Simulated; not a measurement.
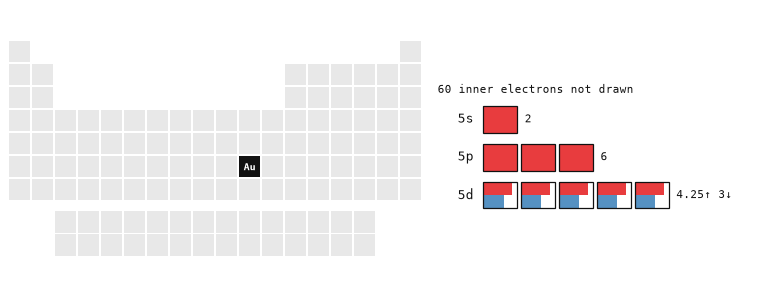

Fig. 1: Left, the place of gold in the periodic table; right, the outer shells as the input fills them: a box for each of the 2l + 1 orbitals, shaded by the share of the shell that is filled, up spin in the upper half and down spin in the lower, with the electron count at the right.

# Run report: Au (charge +3.75), atomic calculation

Au with charge +3.75 in the configuration [Xe] 4f14 5d7.25 (5d: 4.25 up, 3 down). Computed at this level: scalar-relativistic Kohn-Sham, PBEsol, spin-polarised, spherical densities, finite nucleus (the in-house radial solver).

The input:
```
Z 79
configuration [Xe] 4f14 5d4.25 5d3
relativity scalar-relativistic
functional pbe_sol,pbe_sol
spin polarised
nucleus finite rms 5.4371 fm
c 137.035999084
```

Energies in input and log are in hartree, lengths in bohr (the nuclear radius in fm).

The program's output:
```
1s      1   1.0000       -2967.94679446
2s      1   1.0000        -525.20023600
2p      1   3.0000        -454.50190463
3s      1   1.0000        -125.32621272
3p      1   3.0000        -104.80915517
3d      1   5.0000         -82.83816878
4s      1   1.0000         -28.59074571
4p      1   3.0000         -21.85893279
4d      1   5.0000         -13.76479348
4f      1   7.0000          -4.77619635
5s      1   1.0000          -5.76133701
5p      1   3.0000          -3.95676597
5d      1   4.2500          -1.90310287
1s      2   1.0000       -2967.94679634
2s      2   1.0000        -525.19636658
2p      2   3.0000        -454.49871358
3s      2   1.0000        -125.32454132
3p      2   3.0000        -104.80733059
3d      2   5.0000         -82.83527508
4s      2   1.0000         -28.58692486
4p      2   3.0000         -21.85527830
4d      2   5.0000         -13.76051209
4f      2   7.0000          -4.77015155
5s      2   1.0000          -5.73577888
5p      2   3.0000          -3.92572128
5d      2   3.0000          -1.86824383
Etot -18998.738773581037
Ekin 21243.628209257913
Encl -47135.73292583334
Eh 7248.7405817166045
Exc -355.37463872221394
err 6.9808124889056315e-09
it 15
```

Orbitals:

```csv
orbital,occupation,energy (eV),⟨r⟩ (bohr),outer maximum (bohr)
1s down,1,−80761.9,0.01687,0.0104
1s up,1,−80761.9,0.01687,0.0104
2s up,1,−14291.4,0.07115,0.0602
2s down,1,−14291.3,0.07115,0.0602
2p up,3,−12367.6,0.06425,0.0498
2p down,3,−12367.5,0.06425,0.0498
3s up,1,−3410.3,0.1839,0.170
3s down,1,−3410.3,0.1839,0.170
3p up,3,−2852.0,0.1852,0.169
3p down,3,−2852.0,0.1852,0.169
3d up,5,−2254.1,0.1677,0.138
3d down,5,−2254.1,0.1677,0.138
4s up,1,−777.994,0.4072,0.383
4s down,1,−777.890,0.4072,0.383
4p up,3,−594.812,0.4337,0.403
4p down,3,−594.712,0.4336,0.403
4d up,5,−374.559,0.4584,0.410
4d down,5,−374.443,0.4584,0.410
5s up,1,−156.774,0.9223,0.847
5s down,1,−156.078,0.9210,0.846
4f up,7,−129.967,0.4982,0.375
4f down,7,−129.802,0.4977,0.375
5p up,3,−107.669,1.057,0.949
5p down,3,−106.824,1.055,0.948
5d up,4.25,−51.786,1.392,1.17
5d down,3,−50.838,1.395,1.17
```

Slater integrals of the outer shells (hartree):

| integral | value |
| --- | --- |
| F0(5d,5d) | 0.6479 |
| F2(5d,5d) | 0.3413 |
| F4(5d,5d) | 0.2280 |
| F0(5d,5p) | 0.7266 |
| F2(5d,5p) | 0.3663 |
| G1(5d,5p) | 0.4436 |
| G3(5d,5p) | 0.2760 |
| F0(5d,4f) | 0.8311 |
| F2(5d,4f) | 0.2003 |
| F4(5d,4f) | 0.0941 |
| G1(5d,4f) | 0.0647 |
| G3(5d,4f) | 0.0619 |
| G5(5d,4f) | 0.0498 |
| F0(5p,5p) | 0.8509 |
| F2(5p,5p) | 0.4597 |
| F0(5p,4f) | 1.0473 |
| F2(5p,4f) | 0.3264 |
| G2(5p,4f) | 0.1230 |
| G4(5p,4f) | 0.1046 |
| F0(4f,4f) | 1.8358 |

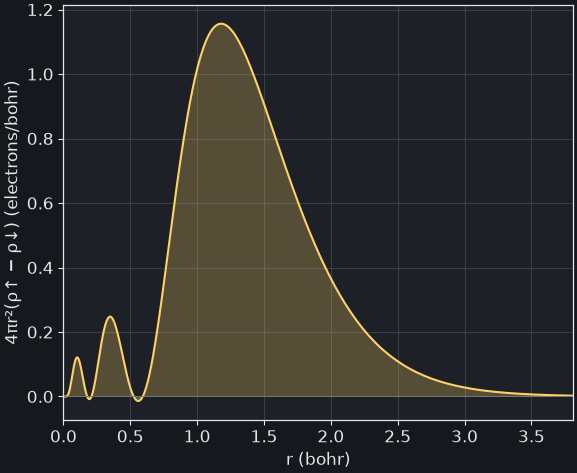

Fig. 2: The radial spin density. The curve integrates to 1.25 unpaired electrons, held by 5d (+1.25). Its largest value, 1.16 electrons/bohr, lies near r = 1.2 bohr. Regions of the opposite sign are negligible.

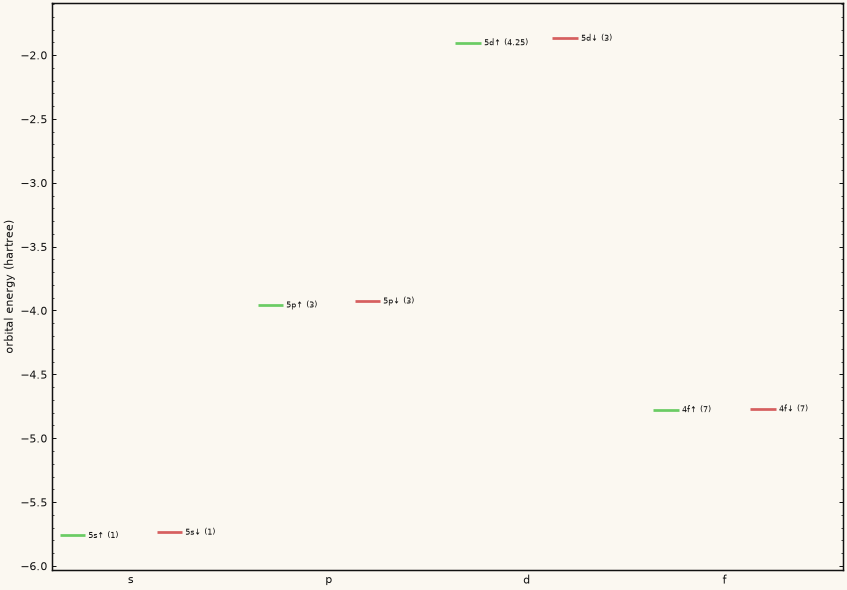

Fig. 3: The outer levels are drawn by angular momentum (occupations in brackets, up spins at the left of each column and down spins at the right). The highest occupied level is 5d down at −1.87 hartree. The highest 4 occupied levels, from the top down, are 5d down (−1.87 hartree), 5d up (−1.90 hartree), 5p down (−3.93 hartree), 5p up (−3.96 hartree). The largest exchange splitting (down less up) among the shells drawn in both spins is that of 5d, 0.0349 hartree.

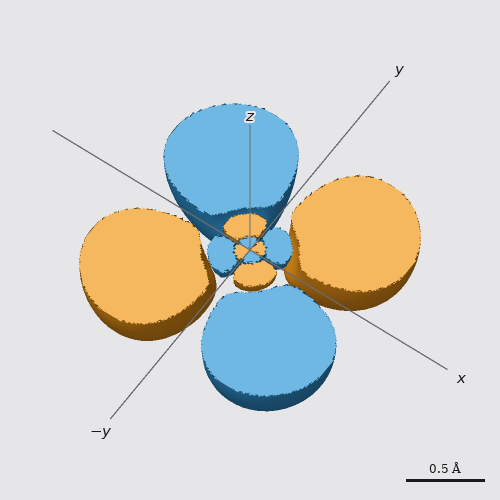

Fig. 4: One occupied orbital of up spin is shown. The surface of constant |ψ| that holds about 80 % of the electron is drawn, orange where ψ is positive and blue where it is negative, with the half in front of the xy plane cut away and the cut face painted. The radial function comes from the spherical calculation and is multiplied by a real spherical harmonic; the overall sign is chosen so that the largest lobe of P(r) is positive; at the scalar-relativistic level it is the large component. It is 5d(xy) of up spin. It has the nodal planes xz and yz and 2 radial nodes, at r = 0.193 and 0.559 bohr. The outermost maximum of P² lies at 1.17 bohr, ⟨r⟩ = 1.39 bohr, 90 % of the charge lies within 2.08 bohr, and the eigenvalue is −51.8 eV, with 4.25 electrons in the shell for this spin.

Key numbers:

| quantity | value |
| --- | --- |
| outcome | converged |
| total energy | −18998.7388 hartree |
| kinetic energy | 21243.6282 hartree |
| electron–nucleus energy | −47135.7329 hartree |
| Hartree energy | 7248.7406 hartree |
| exchange–correlation energy | −355.374639 hartree |
| radius at density 0.001 e/bohr³ | 3.15 bohr |
| SCF iterations | 15 |
| hardware | 1 CPU thread, shared host |

Cost: the run behind this took 0.26 s on one thread (processor not recorded).
